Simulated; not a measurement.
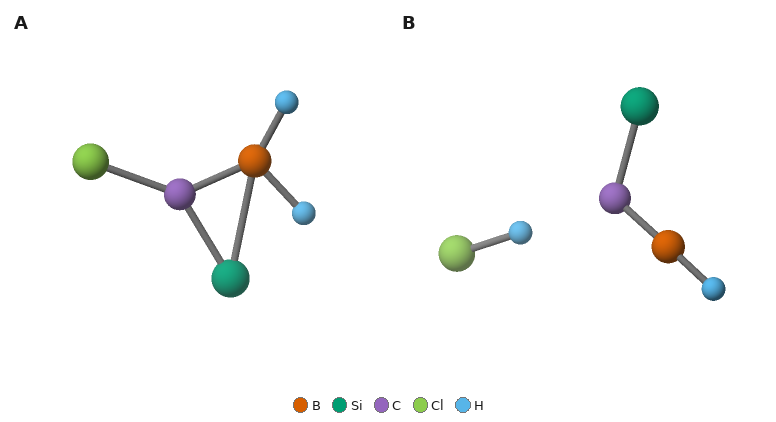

2 stationary structures of one formula. Geometries: PBE0-D4/def2-TZVP. Electronic energies: RHF-CCSD(T) (frozen core)/def2-TZVPP, without zero-point energy. No frequency run is at hand to confirm each as a minimum.

Which structure is the most stable?

A is lowest (Cs); B lies 83.2 kJ/mol above it (Cs).

Give E(B) − E(A) in kJ/mol at these levels too: B3LYP-D4/def2-TZVPP; PBE0-D4/def2-TZVPP; ωB97M-V/def2-TZVPP; PBE0-D4/def2-TZVP; r2SCAN-D4/def2-TZVPP; RHF-CCSD(T) (frozen core)/def2-TZVPP; PBE-D4/def2-TZVPP.

```csv
level,E(B) − E(A) (kJ/mol)
B3LYP-D4/def2-TZVPP,+86.7
PBE0-D4/def2-TZVPP,+119.0
ωB97M-V/def2-TZVPP,+99.6
PBE0-D4/def2-TZVP,+120.6
r2SCAN-D4/def2-TZVPP,+108.6
RHF-CCSD(T) (frozen core)/def2-TZVPP,+83.2
PBE-D4/def2-TZVPP,+111.9
```

Cost: 14 timed runs behind this (inputs of 6 atoms) needed 2.6 s to 1.9 min of wall time each (median 5.8 s), on 2 threads of Intel Xeon Platinum 8175M. The hosts were shared, and the program was a development build.
